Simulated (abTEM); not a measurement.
# LiAg along [001]: contrast against defocus

LiAg (space group Pm3̄m, No. 221), with a = 3.193 Å. Simulated picture (abTEM, multislice) for a parallel beam of 100 keV electrons through 19 Å of crystal, with a spherical aberration of 10 µm and a 35 mrad aperture. Underfocus counts as positive. On the right, the intensity at the marked columns in five pictures at separate settings of the focus.

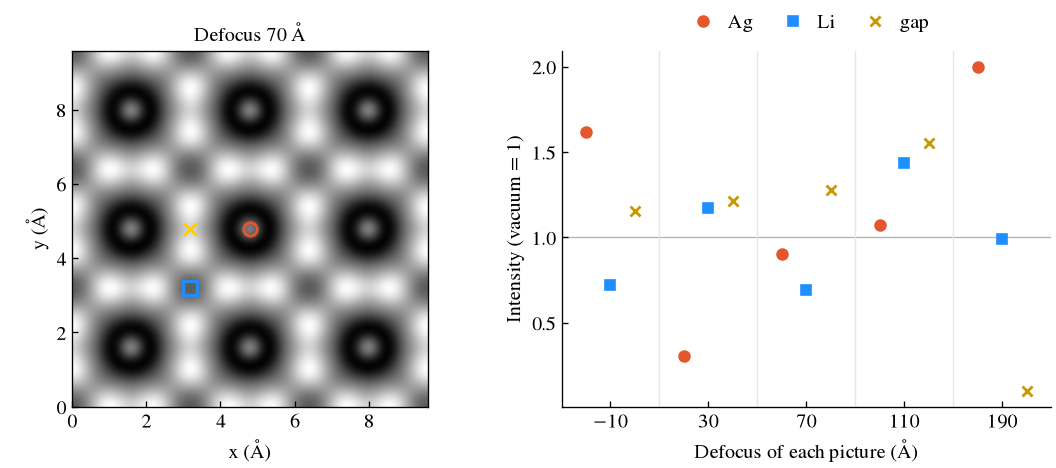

The Ag column is dark at a defocus of 30 Å (0.30 of the vacuum level) and bright at 190 Å (2.00). So a spot's brightness alone doesn't tell whether an atom sits there. In the picture shown, the darkest of these places is the Li column (0.69) and the brightest the gap (1.28). The run says nothing on whether this crystal structure is the stable one.

Run time: 4.6 s on 1 thread of Arm Neoverse V1, shared host (abTEM, HRTEM image, LiAg).
